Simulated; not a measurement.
Nudged elastic band, with input and output: Al$_{18}$H (part 1 of 3)

The run: nudged elastic band of Al$_{18}$H (slab, 19 atoms in the cell). Method and program: DFT PBEsol, scalar-relativistic, plane waves, PAW, no spin polarisation.

The input holds or restrains some coordinates. It belongs to a series of runs on one base structure; here: band between the two ends. Figures and captions count atoms from 1; the log counts them from 0 in places.

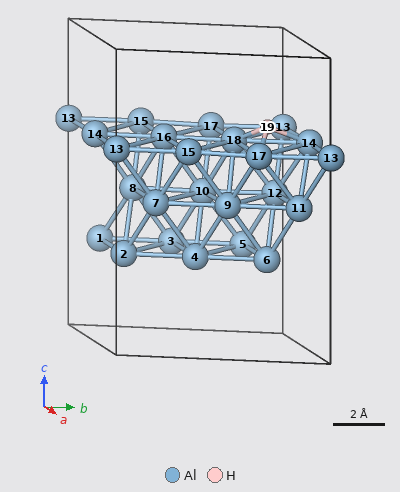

The input geometry (ball-and-stick view of the cell of the calculation, with the vacuum cut short, seen slightly off an axis; atoms are numbered from 1 in the order of the input). An atom can appear more than once, as a periodic image. Near neighbours in the periodic cell (some may lie outside the picture): Al has 9 Al at 2.78 to 2.88 Å; Al has 12 Al at 2.77 to 2.89 Å; Al has 9 Al at 2.74 to 3.03 Å and 1 H at 1.90 to 1.92 Å; H has 3 Al at 1.90 to 1.92 Å.

Key numbers

```tsv
quantity	value
outcome	converged under the restraints of the input
barrier, forward	0.267 eV
barrier, backward	0.267 eV
electrons treated	55
hardware	2 threads of Intel Xeon (Sapphire Rapids), 16 GiB of memory available, shared host
wall time	12 min (CPU time 21 min)
peak memory	2 GiB
```

Input
```yaml
crystal:
  lattice:
    - [5.727565, 0.0, 0.0]
    - [4.295674, 7.440325, 0.0]
    - [0.0, 0.0, 16.676537]
  atoms:
    - { symbol: Al, position: [0.1666667, 0.1111111, 0.0599645] }
    - { symbol: Al, position: [0.6666667, 0.1111111, 0.0599645] }
    - { symbol: Al, position: [0.1666667, 0.4444444, 0.0599645] }
    - { symbol: Al, position: [0.6666667, 0.4444444, 0.0599645] }
    - { symbol: Al, position: [0.1666667, 0.7777778, 0.0599645] }
    - { symbol: Al, position: [0.6666667, 0.7777778, 0.0599645] }
    - { symbol: Al, position: [-0.17031554, 0.22421468, 0.19755243] }
    - { symbol: Al, position: [0.32604871, 0.22861112, 0.19660319] }
    - { symbol: Al, position: [-0.17294602, 0.55999266, 0.19829026] }
    - { symbol: Al, position: [0.33051599, 0.5542682, 0.19538933] }
    - { symbol: Al, position: [-0.17230015, 0.89230077, 0.19858505] }
    - { symbol: Al, position: [0.33090992, 0.89028287, 0.19851443] }
    - { symbol: Al, position: [-0.00939948, 0.0053004, 0.3348688] }
    - { symbol: Al, position: [0.4774661, 0.01871902, 0.33401411] }
    - { symbol: Al, position: [-0.01436348, 0.34243401, 0.33528871] }
    - { symbol: Al, position: [0.49254569, 0.33688697, 0.33457265] }
    - { symbol: Al, position: [0.00686594, 0.66550863, 0.33293892] }
    - { symbol: Al, position: [0.48596673, 0.6654701, 0.33339178] }
    - { symbol: H, position: [0.65763967, 0.78300291, 0.38080608] }
basis:
  ecutwfc: 420.0
kpoints:
  mp_grid: { grid: [4, 3, 1] }
hamiltonian:
  xc: pbesol
scf:
  occupations: { method: gaussian, width: 0.1 }
  lower_state_search: "off"
neb:
  images: 5
  f_tol: 0.03
  initial_path: linear
  max_iterations: 80
  constraints: [{ sites: [0, 1, 2, 3, 4, 5] }]
  final_atoms:
    - { symbol: Al, position: [0.1666667, 0.1111111, 0.0599645] }
    - { symbol: Al, position: [0.6666667, 0.1111111, 0.0599645] }
    - { symbol: Al, position: [0.1666667, 0.4444444, 0.0599645] }
    - { symbol: Al, position: [0.6666667, 0.4444444, 0.0599645] }
    - { symbol: Al, position: [0.1666667, 0.7777778, 0.0599645] }
    - { symbol: Al, position: [0.6666667, 0.7777778, 0.0599645] }
    - { symbol: Al, position: [-0.1739513, 0.22861112, 0.19660319] }
    - { symbol: Al, position: [0.32968445, 0.22421468, 0.19755243] }
    - { symbol: Al, position: [-0.16948402, 0.5542682, 0.19538933] }
    - { symbol: Al, position: [0.32705397, 0.55999266, 0.19829026] }
    - { symbol: Al, position: [-0.16909009, 0.89028287, 0.19851443] }
    - { symbol: Al, position: [0.32769984, 0.89230077, 0.19858505] }
    - { symbol: Al, position: [-0.02253391, 0.01871902, 0.33401411] }
    - { symbol: Al, position: [0.49060051, 0.0053004, 0.3348688] }
    - { symbol: Al, position: [-0.00745432, 0.33688697, 0.33457265] }
    - { symbol: Al, position: [0.48563651, 0.34243401, 0.33528871] }
    - { symbol: Al, position: [-0.01403328, 0.6654701, 0.33339178] }
    - { symbol: Al, position: [0.50686593, 0.66550863, 0.33293892] }
    - { symbol: H, position: [1.15763966, 0.78300291, 0.38080608] }
  order_check: true
```

Run as:
```bash
dft run input.yaml --threads 2 --pin off --max-ram 5120MiB --backend cpu --events-out ev --progress --plain --runs-dir out
```

The program's output
```
Warning: neb: disabling space-group detection — the band's intermediate images generally break the endpoint symmetry, so no spatial operation reduces the k-mesh or symmetrises the density, except that a semilocal band can use its path's symmetry ahead of convergence; time reversal is kept, so that k and −k are solved as one point where they differ and the mesh holds both, and exact exchange and, on two spinor components, a DFT+U term hold to it where the run has them: on two components no moment then forms, and a state that bears one, which a typed moment (crystal.atoms[].spin; refused beside efield: under a hybrid functional) reaches, can lie lower, under hf by electronvolts; crystal.symmetry.detect: false (a key that needs symmetry detection or time reversal refuses this as the deck is read) with time_reversal: false beside it drops time reversal too
Engine: dft, x86_64-unknown-linux-gnu
Pseudopotentials: kind: paw
Pseudopotential: Al, paw, valence charge 3, recommended cutoff 420 eV (normal), Al.paw
Pseudopotential: H, paw, valence charge 1, recommended cutoff 420 eV (normal), H.paw
Functional definition: PBEsol
  exchange = pbesol_x
  correlation = pbesol_c
parallel-image band execution: 2 concurrent image workers
NEB image 0
Crystal: 19 atoms, lattice volume = 710.670 Å³
Basis set: ecut = 420 eV, 13925 PW (Γ), exchange–correlation on 80×120×240 points (8 copies of the dense FFT grid, shifted against one another)
Bands: 47, of which v1, the nominal top of the filled ones, is band 28 counted from 1 (27 counted from 0)
Symmetry: 1 space group operations
k-points: 7 of 12 (time reversal used)
Non-local potential: Al, projectors of the file, l = 0: 2, l = 1: 2, l = 2: 1
Non-local potential: H, projectors of the file, l = 0: 2, l = 1: 1
PAW form: soft (Blöchl's): semilocal exchange-correlation on the pseudo side does not see the compensation charge
PAW frozen core: Al, regenerated for the run's functional, and the local potential with it (the file was generated under x = pbe(κ = 0.804, μ = 0.2195149727645171), c = pbe(β = 0.06672455060314922))
PAW one-centre angular grid: Al, 110 points (default); XC on 64 Gauss nodes
PAW one-centre angular grid: H, 110 points (default); XC on 64 Gauss nodes
Initial density: superposition of atomic densities (neutral atoms: chi_scale 0, normalization atom), corrected by the library's trained network
Initial wavefunctions: pseudopotential atomic-orbital guess
Functional: x = pbesol(κ = 0.804, μ = 0.12345679012345678), c = pbesol(β = 0.046)
SCF iter   1: F=—  HF=-9452.364878 eV  |F-HF|=—  |Δ(HF+E_count)|=         —  Δρ=2.37e-3  dr2=3.15e-1  ethr=1.77e-3  ⟨swp⟩=12.1  Hψ=2173  notcnv=0  defer=1
preconditioner: auto → LDOS  [metal: Δε(μ)=0.098 eV  Ē_g=6.353 eV  σ=0.100 eV  W_gap=0.45  n_scr=70 (ndim 8)  ℏωp=10.3 eV  f_vac=0.430  D(μ)=7.12/eV (n_scr^D=28)  β→1.0]
SCF iter   2: F=—  HF=-9452.333001 eV  |F-HF|=—  |Δ(HF+E_count)|=   3.19e-2  Δρ=1.19e-3  dr2=4.71e-2  ethr=5.73e-4  ⟨swp⟩=2.0  Hψ=480  notcnv=0  defer=74
SCF iter   3: F=—  HF=-9452.328767 eV  |F-HF|=—  |Δ(HF+E_count)|=   4.23e-3  Δρ=2.81e-4  dr2=3.76e-3  ethr=8.56e-5  ⟨swp⟩=2.0  Hψ=359  notcnv=0  defer=74
SCF iter   4: F=—  HF=-9452.328410 eV  |F-HF|=—  |Δ(HF+E_count)|=   3.56e-4  Δρ=6.06e-5  dr2=6.45e-5  ethr=6.84e-6  ⟨swp⟩=2.0  Hψ=416  notcnv=0  defer=74
SCF iter   5: F=—  HF=-9452.328457 eV  |F-HF|=—  |Δ(HF+E_count)|=   4.68e-5  Δρ=1.70e-5  dr2=5.74e-6  ethr=1.17e-7  ⟨swp⟩=2.1  Hψ=549  notcnv=0  defer=39
SCF iter   6: F=—  HF=-9452.328458 eV  |F-HF|=—  |Δ(HF+E_count)|=   8.18e-7  Δρ=4.89e-6  dr2=3.27e-7  ethr=1.04e-8  ⟨swp⟩=2.3  Hψ=462  notcnv=0  defer=39
SCF iter   7: F=-9452.328458 eV  HF=-9452.328458 eV  |F-HF|=1.86e-9  |Δ(HF+E_count)|=   2.40e-7  Δρ=1.28e-6  dr2=2.79e-8  ethr=1.82e-10  ⟨swp⟩=5.0  Hψ=1136  notcnv=0
SCF 1 converged in 7 iterations: F = -9452.328458 eV  dr2 = 2.79e-8
  greatest PAW one-centre occupation: 0.469 electrons in one spin orbital (limit 2), on the Al atom at site 0 (counted from 0), in its partial waves of l = 0
NSCF: frozen V_eff on 7 k-points
NEB image 6
SCF iter   1: F=—  HF=-9452.364600 eV  |F-HF|=—  |Δ(HF+E_count)|=         —  Δρ=2.37e-3  dr2=3.17e-1  ethr=1.77e-3  ⟨swp⟩=12.3  Hψ=2277  notcnv=0  defer=2
SCF iter   2: F=—  HF=-9452.333102 eV  |F-HF|=—  |Δ(HF+E_count)|=   3.15e-2  Δρ=1.20e-3  dr2=4.82e-2  ethr=5.77e-4  ⟨swp⟩=2.0  Hψ=481  notcnv=0  defer=74
SCF iter   3: F=—  HF=-9452.328744 eV  |F-HF|=—  |Δ(HF+E_count)|=   4.36e-3  Δρ=2.80e-4  dr2=3.66e-3  ethr=8.77e-5  ⟨swp⟩=2.0  Hψ=359  notcnv=0  defer=74
SCF iter   4: F=—  HF=-9452.328419 eV  |F-HF|=—  |Δ(HF+E_count)|=   3.25e-4  Δρ=6.03e-5  dr2=6.44e-5  ethr=6.65e-6  ⟨swp⟩=2.1  Hψ=433  notcnv=0  defer=74
SCF iter   5: F=—  HF=-9452.328457 eV  |F-HF|=—  |Δ(HF+E_count)|=   3.82e-5  Δρ=1.79e-5  dr2=7.14e-6  ethr=1.17e-7  ⟨swp⟩=2.0  Hψ=526  notcnv=0  defer=39
SCF iter   6: F=—  HF=-9452.328458 eV  |F-HF|=—  |Δ(HF+E_count)|=   5.78e-7  Δρ=4.98e-6  dr2=3.45e-7  ethr=1.30e-8  ⟨swp⟩=2.6  Hψ=478  notcnv=0  defer=39
SCF iter   7: F=-9452.328458 eV  HF=-9452.328458 eV  |F-HF|=2.70e-9  |Δ(HF+E_count)|=   2.59e-7  Δρ=1.22e-6  dr2=2.46e-8  ethr=1.82e-10  ⟨swp⟩=5.0  Hψ=1137  notcnv=0
SCF 2 converged in 7 iterations: F = -9452.328458 eV  dr2 = 2.46e-8
  greatest PAW one-centre occupation: 0.469 electrons in one spin orbital (limit 2), on the Al atom at site 1 (counted from 0), in its partial waves of l = 0
NSCF: frozen V_eff on 7 k-points
NEB end point (image 0): max|allowed force component| = 1.700e-2 eV/Å (the criterion of neb.relax_end_points is 1.000e-2)
NEB end point (image 6): max|allowed force component| = 1.700e-2 eV/Å (the criterion of neb.relax_end_points is 1.000e-2)
NEB image 1
SCF iter   1: F=—  HF=-9452.067637 eV  |F-HF|=—  |Δ(HF+E_count)|=         —  Δρ=2.34e-3  dr2=3.10e-1  ethr=1.77e-3  ⟨swp⟩=12.6  Hψ=2248  notcnv=0  defer=3
preconditioner: auto → LDOS  [metal: Δε(μ)=0.070 eV  Ē_g=6.368 eV  σ=0.100 eV  W_gap=0.34  n_scr=70 (ndim 8)  ℏωp=10.3 eV  f_vac=0.430  D(μ)=7.37/eV (n_scr^D=32)  β→1.0]
SCF iter   2: F=—  HF=-9452.036155 eV  |F-HF|=—  |Δ(HF+E_count)|=   3.15e-2  Δρ=1.12e-3  dr2=3.35e-2  ethr=5.64e-4  ⟨swp⟩=2.0  Hψ=458  notcnv=0  defer=76
SCF iter   3: F=—  HF=-9452.033663 eV  |F-HF|=—  |Δ(HF+E_count)|=   2.49e-3  Δρ=2.53e-4  dr2=2.54e-3  ethr=6.09e-5  ⟨swp⟩=2.0  Hψ=360  notcnv=0  defer=76
SCF iter   4: F=—  HF=-9452.033466 eV  |F-HF|=—  |Δ(HF+E_count)|=   1.96e-4  Δρ=5.74e-5  dr2=5.26e-5  ethr=4.61e-6  ⟨swp⟩=2.1  Hψ=453  notcnv=0  defer=76
SCF iter   5: F=—  HF=-9452.033514 eV  |F-HF|=—  |Δ(HF+E_count)|=   4.73e-5  Δρ=1.67e-5  dr2=5.19e-6  ethr=9.56e-8  ⟨swp⟩=2.1  Hψ=508  notcnv=0  defer=43
SCF iter   6: F=—  HF=-9452.033515 eV  |F-HF|=—  |Δ(HF+E_count)|=   8.35e-7  Δρ=4.69e-6  dr2=2.89e-7  ethr=9.43e-9  ⟨swp⟩=2.4  Hψ=491  notcnv=0  defer=43
SCF iter   7: F=-9452.033515 eV  HF=-9452.033515 eV  |F-HF|=4.85e-9  |Δ(HF+E_count)|=   1.87e-7  Δρ=1.15e-6  dr2=2.76e-8  ethr=1.82e-10  ⟨swp⟩=5.0  Hψ=1134  notcnv=0
SCF 3 converged in 7 iterations: F = -9452.033515 eV  dr2 = 2.76e-8
  greatest PAW one-centre occupation: 0.470 electrons in one spin orbital (limit 2), on the Al atom at site 17 (counted from 0), in its partial waves of l = 0
[...]
NEB image 2
preconditioner: auto → LDOS  [metal: Δε(μ)=0.083 eV  Ē_g=6.371 eV  σ=0.100 eV  W_gap=0.41  n_scr=70 (ndim 8)  ℏωp=10.3 eV  f_vac=0.431  D(μ)=8.67/eV (n_scr^D=40)  β→1.0]
  greatest PAW one-centre occupation: 0.485 electrons in one spin orbital (limit 2), on the Al atom at site 16 (counted from 0), in its partial waves of l = 0
NEB image 3
preconditioner: auto → LDOS  [metal: Δε(μ)=0.058 eV  Ē_g=6.367 eV  σ=0.100 eV  W_gap=0.31  n_scr=70 (ndim 8)  ℏωp=10.3 eV  f_vac=0.432  D(μ)=10.05/eV (n_scr^D=52)  β→1.0]
  greatest PAW one-centre occupation: 0.504 electrons in one spin orbital (limit 2), on the Al atom at site 16 (counted from 0), in its partial waves of l = 0
NEB image 4
preconditioner: auto → LDOS  [metal: Δε(μ)=0.006 eV  Ē_g=6.362 eV  σ=0.100 eV  W_gap=0.04  n_scr=70 (ndim 8)  ℏωp=10.3 eV  f_vac=0.431  D(μ)=9.67/eV (n_scr^D=48)  β→1.0]
  greatest PAW one-centre occupation: 0.488 electrons in one spin orbital (limit 2), on the Al atom at site 16 (counted from 0), in its partial waves of l = 0
NEB image 5
preconditioner: auto → LDOS  [metal: Δε(μ)=0.104 eV  Ē_g=6.355 eV  σ=0.100 eV  W_gap=0.48  n_scr=70 (ndim 8)  ℏωp=10.3 eV  f_vac=0.430  D(μ)=7.89/eV (n_scr^D=36)  β→1.0]
  greatest PAW one-centre occupation: 0.471 electrons in one spin orbital (limit 2), on the Al atom at site 17 (counted from 0), in its partial waves of l = 0
NEB iter   1: max|band force component| = 9.856e0 eV/Å  barrier→ = 2.6261 eV  barrier← = 2.6261 eV  Δτ_max = 0.1877 Å  (51 SCF iters)
NEB image 1
Initial density: handed on by an earlier stage of this run
Initial wavefunctions: those handed on with the density
preconditioner: auto → LDOS  [metal: Δε(μ)=0.019 eV  Ē_g=6.326 eV  σ=0.100 eV  W_gap=0.10  n_scr=70 (ndim 8)  ℏωp=10.3 eV  f_vac=0.432  D(μ)=7.87/eV (n_scr^D=36)  β→1.0]
  greatest PAW one-centre occupation: 0.470 electrons in one spin orbital (limit 2), on the Al atom at site 2 (counted from 0), in its partial waves of l = 0
NEB image 2
preconditioner: auto → LDOS  [metal: Δε(μ)=0.088 eV  Ē_g=6.337 eV  σ=0.100 eV  W_gap=0.45  n_scr=70 (ndim 8)  ℏωp=10.3 eV  f_vac=0.433  D(μ)=8.76/eV (n_scr^D=40)  β→1.0]
  greatest PAW one-centre occupation: 0.473 electrons in one spin orbital (limit 2), on the Al atom at site 17 (counted from 0), in its partial waves of l = 0
NEB image 3
preconditioner: auto → LDOS  [metal: Δε(μ)=0.051 eV  Ē_g=6.341 eV  σ=0.100 eV  W_gap=0.28  n_scr=70 (ndim 8)  ℏωp=10.3 eV  f_vac=0.434  D(μ)=10.25/eV (n_scr^D=52)  β→1.0]
  greatest PAW one-centre occupation: 0.474 electrons in one spin orbital (limit 2), on the Al atom at site 17 (counted from 0), in its partial waves of l = 0
NEB image 4
preconditioner: auto → LDOS  [metal: Δε(μ)=0.054 eV  Ē_g=6.338 eV  σ=0.100 eV  W_gap=0.28  n_scr=70 (ndim 8)  ℏωp=10.3 eV  f_vac=0.433  D(μ)=10.19/eV (n_scr^D=52)  β→1.0]
NEB image 5
preconditioner: auto → LDOS  [insulator: Δε(μ)=0.114 eV  Ē_g=6.319 eV  σ=0.100 eV  W_gap=0.53  n_scr=70 (ndim 8)  ℏωp=10.3 eV  f_vac=0.432  D(μ)=7.90/eV (n_scr^D=36)  ε∞_Penn≈3.7  β→1.0]
NEB iter   2: max|band force component| = 4.283e0 eV/Å  barrier→ = 1.0503 eV  barrier← = 1.0503 eV  Δτ_max = 0.1943 Å  (35 SCF iters)
[... from here on the SCF iterations and repeated set-up lines of each step are left out, up to the last step ...]
NEB image 1
NEB image 2
NEB image 3
NEB image 4
NEB image 5
NEB iter   3: max|band force component| = 2.047e0 eV/Å  barrier→ = 0.5514 eV  barrier← = 0.5514 eV  Δτ_max = 0.1937 Å  (34 SCF iters)
NEB image 1
NEB image 2
NEB image 3
NEB image 4
NEB image 5
NEB iter   4: max|band force component| = 7.866e-1 eV/Å  barrier→ = 0.3633 eV  barrier← = 0.3633 eV  Δτ_max = 0.1945 Å  (31 SCF iters)
NEB image 1
NEB image 2
NEB image 3
NEB image 4
NEB image 5
NEB iter   5: max|band force component| = 2.024e-1 eV/Å  barrier→ = 0.3116 eV  barrier← = 0.3116 eV  CI = image 3  Δτ_max = 0.1977 Å  (32 SCF iters)
NEB image 1
NEB image 2
NEB image 3
NEB image 4
```
